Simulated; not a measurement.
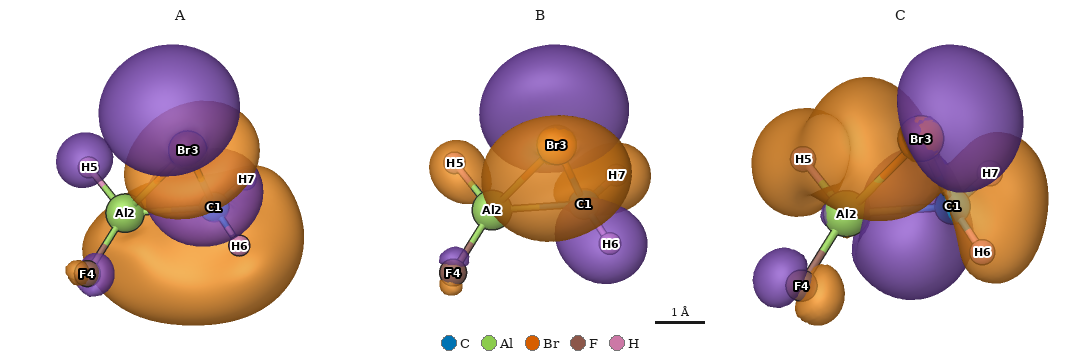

The picture shows: CH$_{3}$AlBrF. Three frontier orbitals at ±0.06 Å⁻³ᐟ² (orange and purple are the two phases), in no order.

Geometry: PBE0-D3(BJ)/def2-SVP.

All numbers below come from isolated molecule in a Gaussian basis; Kohn-Sham density functional theory, functional PBE0.

The calculation's input:

```
crystal:
  periodic: [false, false, false]
  atoms:
    - {symbol: C, position_ang: [-0.720499, -0.015461, 0.742464]}
    - {symbol: Al, position_ang: [-0.113851, -1.448725, -0.436416]}
    - {symbol: Br, position_ang: [0.630633, 1.097686, -0.245606]}
    - {symbol: F, position_ang: [-1.006814, -1.717365, -1.819998]}
    - {symbol: H, position_ang: [1.090557, -2.405074, -0.107488]}
    - {symbol: H, position_ang: [-1.687394, 0.475670, 0.577107]}
    - {symbol: H, position_ang: [-0.426702, 0.031980, 1.798205]}
basis:
  gaussian: {orbitals: def2-TZVPD}
hamiltonian: {xc: {name: PBE0}}
output: {forces: true, orbitals: {seedname: orbitals}}
```

Launched as:

```sh
dft run input.yaml --threads 2 --pin off --max-ram 4350MiB --events-out events.jsonl --progress --plain --runs-dir runs
```

Question: Which picture is the HOMO−1, the HOMO and the LUMO?

Answer: B is the HOMO−1 (−8.78 eV). By Hirshfeld shares it lies mainly on Br3 (about 85 %) and C1 (about 5 %); largely a lone pair of Br3. C is the HOMO (−8.20 eV). Its weight (Hirshfeld) is mainly on Br3 (about 40 %), C1 (about 30 %) and Al2 (about 15 %). A is the LUMO (−1.30 eV). Its weight (Hirshfeld) is mainly on Br3 (about 40 %), C1 (about 25 %) and Al2 (about 20 %).

Question: What is the HOMO–LUMO gap?

Answer: 6.90 eV between the orbital energies.

Cost: the run behind this (7 atoms in its input) took 9.6 s (wall time) on 2 threads of Intel Xeon Platinum 8259CL (Skylake/Cascade Lake). The host was shared, and the program was a development build.
